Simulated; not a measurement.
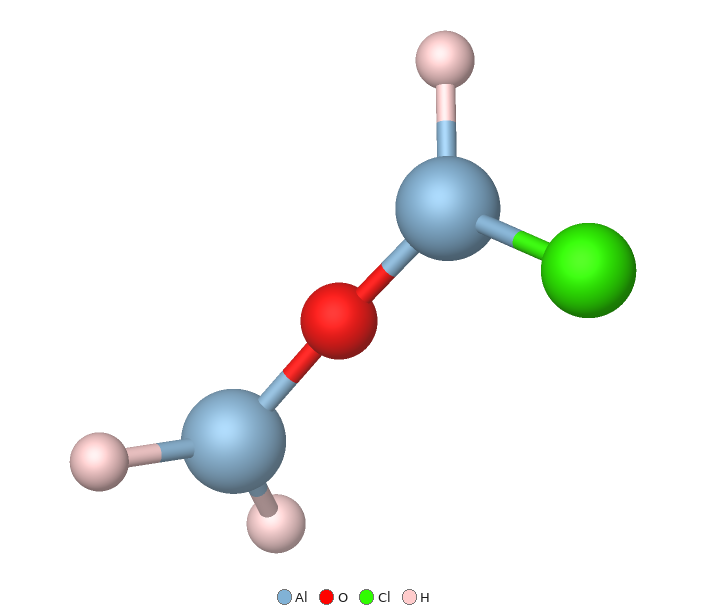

The geometry was computed by an optimisation with PBE-D4/def2-SVP. No frequency run is at hand to confirm it as a minimum. Properties computed with RKS PBE-D4/def2-SVP.

> Estimate the dipole moment.

1.16 D.

> What is the dispersion correction?

−13.7 kJ/mol.

Timing: a run of the calculation behind this (7 atoms in its input) took 40 s on 2 threads of Arm Neoverse V2. The host was shared, so the time is rough. The program was a development build.
